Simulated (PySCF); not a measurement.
## Electronic structure of C7H5NO (SMILES N#C[C@]12C=C[C@H](C=C1)O2) in real space

```
atom    x (Å)    y (Å)    z (Å)
   N   3.4204  -0.4648   0.1933
   C   2.2986  -0.2895   0.0652
   C   0.8801  -0.0925  -0.0276
   C   0.2616   0.9459   0.9353
   C  -0.8907   1.2683   0.3741
   C  -0.9584   0.4276  -0.9064
   C  -1.1546  -1.0150  -0.4253
   C  -0.0038  -1.3500   0.1316
   O   0.4113   0.4005  -1.2810
   H   0.7290   1.2632   1.8442
   H  -1.6603   1.9376   0.6991
   H  -1.5916   0.7828  -1.7118
   H  -2.0654  -1.5679  -0.5283
   H   0.3232  -2.2468   0.6155
```

Geometry: GFN2-xTB.

Theory: PBE0/def2-SVPD, SCF density, gas phase in PySCF.

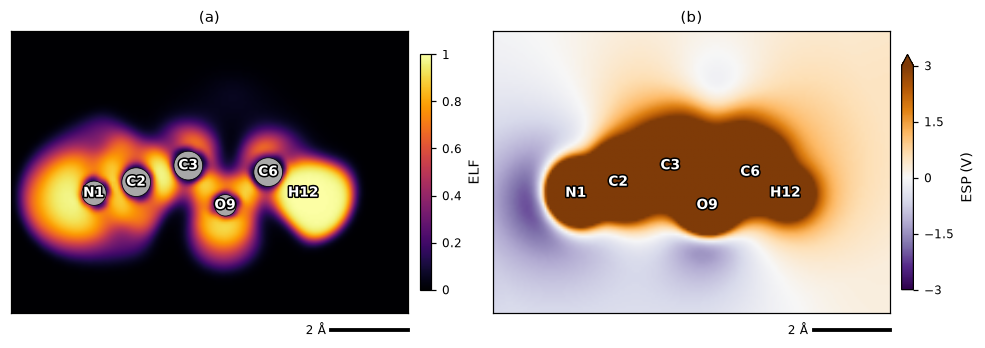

Figure 1. (a) ELF; (b) molecular electrostatic potential on the plane of atoms C2, C3 and O9. Grey discs cover the atomic cores in the ELF map.

**What does the map show?**

The plane passes through N, C, O and H nuclei.
C–N (1.14 Å): the ELF peaks at about 0.85 between the atoms (a short, multiple covalent bond).
C–O (1.42 Å): the ELF peaks at about 0.90 between the atoms: a polar covalent bond.
C–H (1.08 Å): the ELF climbs to about 1 towards the hydrogen, as it does in any bond to H: a covalent bond by its length.
C–C (1.44 Å): the ELF peaks at about 0.95 between the atoms; a covalent bond.
The ELF also peaks beside O9 and N1, away from the bonds: lone-pair regions.
In this plane, outside the dense part of the molecule, the potential is most negative (−2.1 V) near N1.

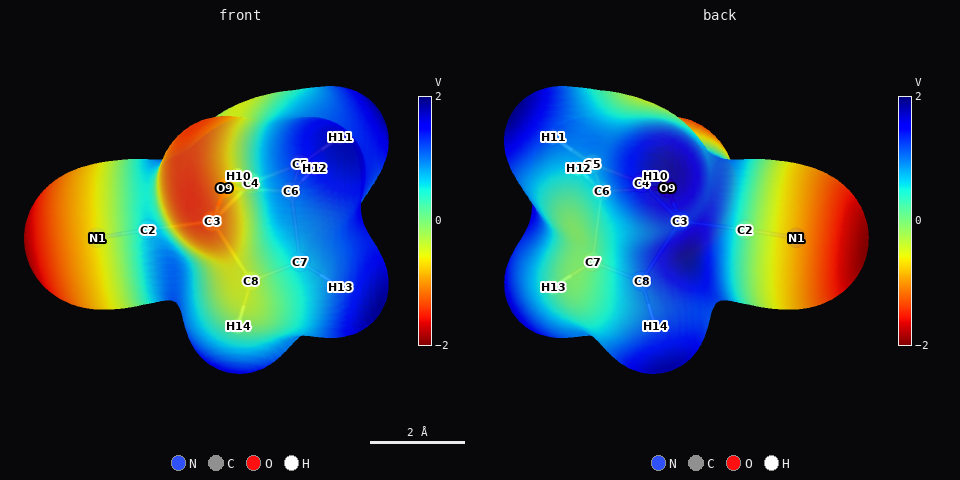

Figure 2. The molecular electrostatic potential painted on the density surface at 0.004 e/bohr³, seen from the front and from behind; red is negative and blue positive.

**Where is the surface potential most negative and most positive?**

The most negative region (about −1.9 V) lies over N1, the most positive (about +1.9 V) over C3, H11 and H13. N1 is a likely acceptor of a hydrogen bond.

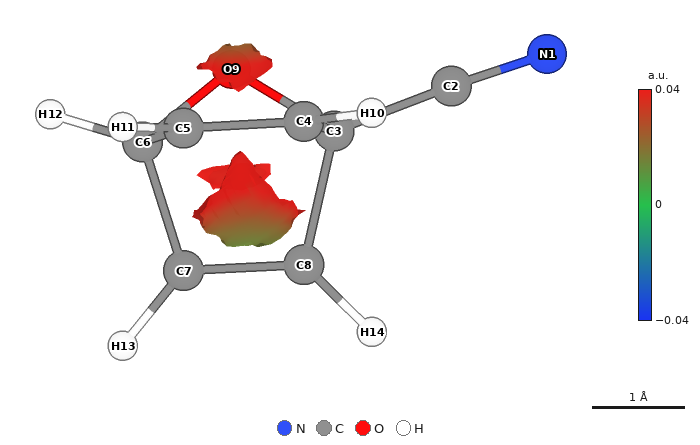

Figure 3. Non-covalent interaction (NCI) plot: the surface where the reduced density gradient is 0.6, for densities under 0.05 a.u., coloured by sign(λ₂)ρ; seen at an oblique angle.

**What holds or crowds the atoms apart from the covalent bonds?**

Inside the ring or cage of C3, C4, C5, C6, C7 and C8: steric crowding (red); inside the ring or cage of C3, C6, C7, C8 and O9: steric crowding (red); inside the ring or cage of C3, C4, C5, C6 and O9: steric crowding (red).

Timing: the TDDFT PBE0/def2-SVPD run behind this (14 atoms in its input) took 32 s of wall time on one thread of AMD EPYC 9R45, with a peak memory of 0.86 GiB. The host was shared with other jobs.
